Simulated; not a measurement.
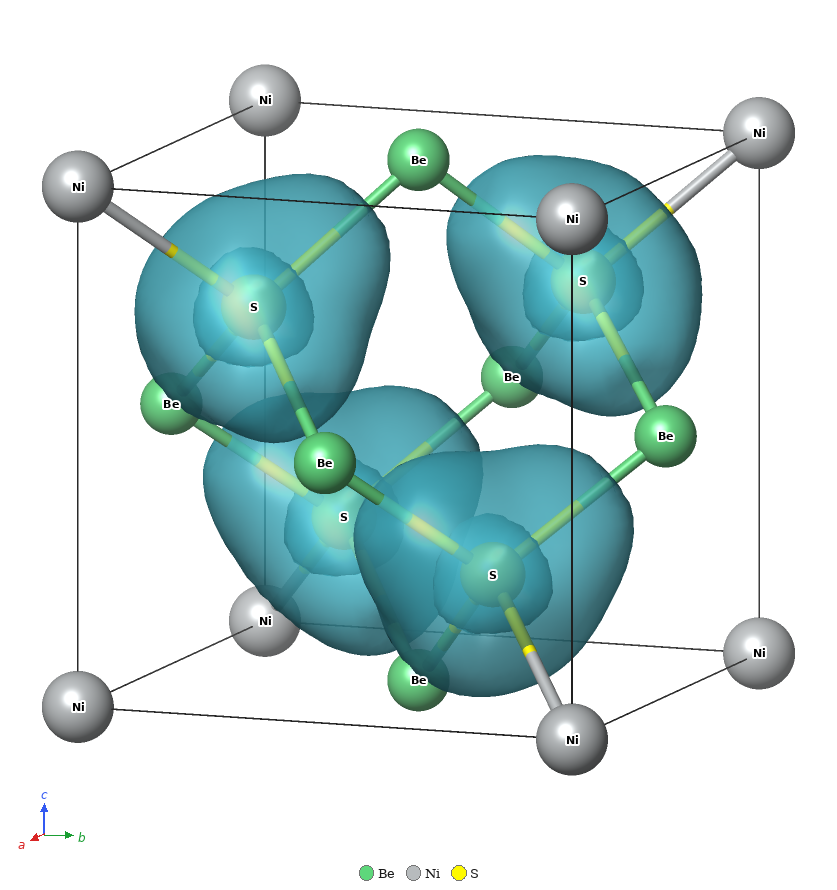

Be3NiS4. Isosurface of the ELF at 0.7 (cyan), seen slightly off an axis. Core shells and regions of very low density are left out. Sticks mark near contacts.

Space group P-43m; a cell that goes back to a database of computed crystals (as listed there, or changed since), not necessarily the ambient phase; a generated structure, not necessarily the stable one; computed without spin polarisation.

Theory: DFT PBE, scalar-relativistic, plane waves, PAW.

Q: Describe the localisation domains.

A: The ELF exceeds this value in four regions wrapped around S (the valence shell of each), counted in one cell of 8 atoms. Any copies at cell faces, edges or corners count once. Along the contacts the grid gives the following. Be–S (2.11 Å): the ELF peaks at about 0.95 between the atoms. Ni–S (2.21 Å): the ELF peaks at about 0.90 in the valence shell of S, 0.8 Å from its nucleus, and is about 0.50 at the midpoint.

Timing: the PBE cell relaxation behind this (8 atoms in its input) took 15 s (wall time) on one thread of Intel Xeon 6975P-C (Granite Rapids), with a peak memory of 0.45 GiB. The host was shared, so the time is rough. The program was a development build.
